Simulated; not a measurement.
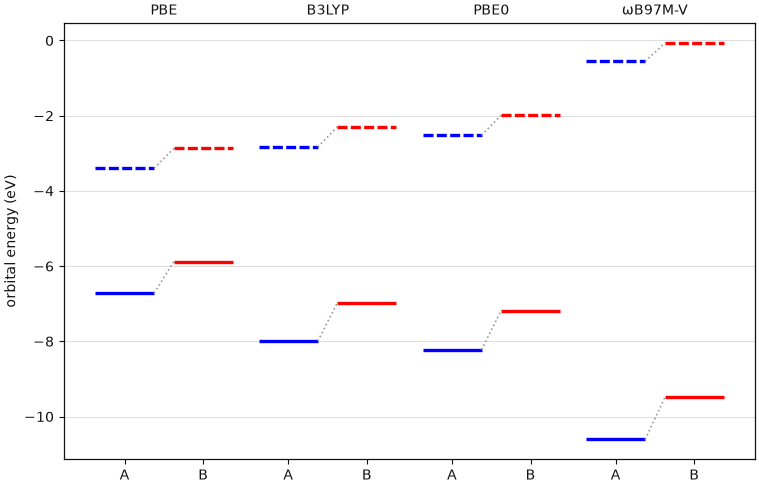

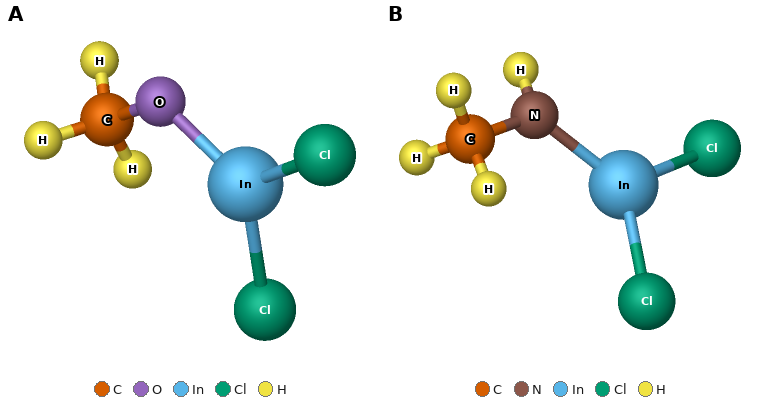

One change: A, CH₃Cl₂InO (SMILES C[O][In]([Cl])[Cl]), becomes B, CH₄Cl₂InN (SMILES C[NH][In]([Cl])[Cl]). CH₃O (bound through O) on In is replaced by CH₄N (bound through N). HOMO (solid) and LUMO (dashed) computed in def2-TZVPP at PBE0-D4/def2-TZVP geometries, both minima by their frequencies, gas phase.

### What does the change do to HOMO and LUMO?

PBE: the HOMO rises by 0.84 eV, the LUMO rises by 0.53 eV, and the separation goes from 3.32 to 3.01 eV. B3LYP: the HOMO rises by 1.02 eV, the LUMO rises by 0.53 eV, and the separation goes from 5.16 to 4.67 eV. PBE0: the HOMO rises by 1.04 eV, the LUMO rises by 0.53 eV, and the separation goes from 5.71 to 5.19 eV. ωB97M-V: the HOMO rises by 1.12 eV, the LUMO rises by 0.49 eV, and the separation goes from 10.05 to 9.42 eV.

### Do the functionals agree on the effect?

They agree on the direction for both levels; the HOMO shift lies between 0.84 and 1.12 eV and the LUMO shift between 0.49 and 0.53 eV, while the separations themselves differ by up to 6.7 eV between functionals.

Note: core potentials past krypton; spin-orbit coupling is left out, and with In it can shift these values; one conformer of each flexible molecule.
